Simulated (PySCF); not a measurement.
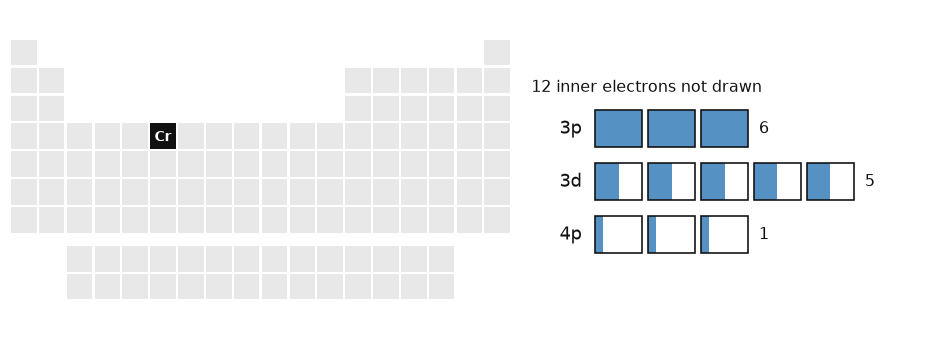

Left, the place of chromium in the periodic table; right, the outer shells of the nominal configuration: a box for each of the 2l + 1 orbitals, shaded by the share of the shell that is filled, with the electron count at the right.

Cr: atomic calculation

- system: Cr, configuration 1s2 2s2 2p6 3s2 3p6 3d5 4p1, multiplicity 7.
- method: unrestricted r2SCAN, aug-cc-pVDZ-DK, spin-free X2C-1e, Gaussian nucleus (PySCF)

### Input file
```python
from pyscf import gto, scf, dft, mp, cc
import basis_set_exchange as bse
mol = gto.M(atom="Cr 0 0 0", charge=0, spin=6, symmetry="D2h",
            basis=gto.basis.parse(bse.get_basis("aug-cc-pVDZ-DK", elements=["Cr"], fmt="nwchem")),
            nucmod="G")
mf = dft.UKS(mol, xc="R2SCAN").sfx2c1e()
mf.irrep_nelec = {'Ag': (5, 3), 'B1g': (1, 0), 'B2g': (1, 0), 'B3g': (1, 0), 'B1u': (2, 2), 'B2u': (3, 2), 'B3u': (2, 2)}
mf.kernel()
```

The script is an equivalent of what the driver set up; the driver started from orbitals of its own, so the log can be shorter than this script's would be, and it computed the properties (radii, ⟨L²⟩, response) afterwards. It held the occupations shell by shell, which the script's counts by irreducible representation don't always enforce.

### The program's output (extracts)
```
damping factor = 0
level_shift factor = 0
DIIS = <class 'pyscf.scf.diis.CDIIS'>
diis_start_cycle = 1
diis_space = 10
diis_damp = 0
SCF conv_tol = 1e-09
SCF conv_tol_grad = None
number electrons alpha = 15  beta = 9
XC functionals = R2SCAN
    J. W. Furness, A. D. Kaplan, J. Ning, J. P. Perdew, and J. Sun.,  J. Phys. Chem. Lett. 11, 8208-8215 (2020)
    J. W. Furness, A. D. Kaplan, J. Ning, J. P. Perdew, and J. Sun.,  J. Phys. Chem. Lett. 11, 9248-9248 (2020)
    J. W. Furness, A. D. Kaplan, J. Ning, J. P. Perdew, and J. Sun.,  J. Phys. Chem. Lett. 11, 8208-8215 (2020)
    J. W. Furness, A. D. Kaplan, J. Ning, J. P. Perdew, and J. Sun.,  J. Phys. Chem. Lett. 11, 9248-9248 (2020)
cycle= 1 E= -1050.63276259589  delta_E= -0.0045  |g|= 0.0936  |ddm|= 0.752
cycle= 2 E= -1050.62482652435  delta_E= 0.00794  |g|= 0.17  |ddm|= 0.961
cycle= 3 E= -1050.63651411663  delta_E= -0.0117  |g|= 0.0306  |ddm|= 0.532
cycle= 4 E= -1050.63716801265  delta_E= -0.000654  |g|= 0.0425  |ddm|= 0.396
cycle= 5 E= -1050.63632347636  delta_E= 0.000845  |g|= 0.063  |ddm|= 0.132
cycle= 6 E= -1050.62864046418  delta_E= 0.00768  |g|= 0.143  |ddm|= 0.308
cycle= 7 E= -1050.6341031517  delta_E= -0.00546  |g|= 0.0971  |ddm|= 0.195
cycle= 8 E= -1050.62979116897  delta_E= 0.00431  |g|= 0.136  |ddm|= 0.112
cycle= 9 E= -1050.63648395692  delta_E= -0.00669  |g|= 0.061  |ddm|= 0.234
cycle= 10 E= -1050.6377349664  delta_E= -0.00125  |g|= 0.0485  |ddm|= 0.224
[... 77 cycles left out ...]
cycle= 38 E= -1050.64197246089  delta_E= -5.97e-05  |g|= 0.0287  |ddm|= 0.0202
cycle= 39 E= -1050.64193778687  delta_E= 3.47e-05  |g|= 0.0318  |ddm|= 0.0334
cycle= 40 E= -1050.64197403461  delta_E= -3.62e-05  |g|= 0.0316  |ddm|= 0.0127
cycle= 41 E= -1050.64204900363  delta_E= -7.5e-05  |g|= 0.0297  |ddm|= 0.0306
cycle= 42 E= -1050.64217207207  delta_E= -0.000123  |g|= 0.0255  |ddm|= 0.0214
cycle= 43 E= -1050.64223515605  delta_E= -6.31e-05  |g|= 0.024  |ddm|= 0.00907
cycle= 44 E= -1050.64227618341  delta_E= -4.1e-05  |g|= 0.0231  |ddm|= 0.0118
cycle= 45 E= -1050.64230629234  delta_E= -3.01e-05  |g|= 0.0226  |ddm|= 0.0105
cycle= 46 E= -1050.64232659236  delta_E= -2.03e-05  |g|= 0.0224  |ddm|= 0.0092
cycle= 47 E= -1050.64236077779  delta_E= -3.42e-05  |g|= 0.0212  |ddm|= 0.00881
```

### What the run reported

| quantity | value |
| --- | --- |
| outcome | not converged |
| total energy | −1050.6398 hartree |
| ⟨S²⟩ | 12.000 |
| ⟨L²⟩ | 2.41 |
| SCF iterations | 170 |
| hardware | 1 CPU thread, shared host |
| CPU time | 94 s (integrals apart) |

### What went wrong

The run did not meet its convergence test in 170 iterations, so its last values are not results. This is not the ground configuration of the species.
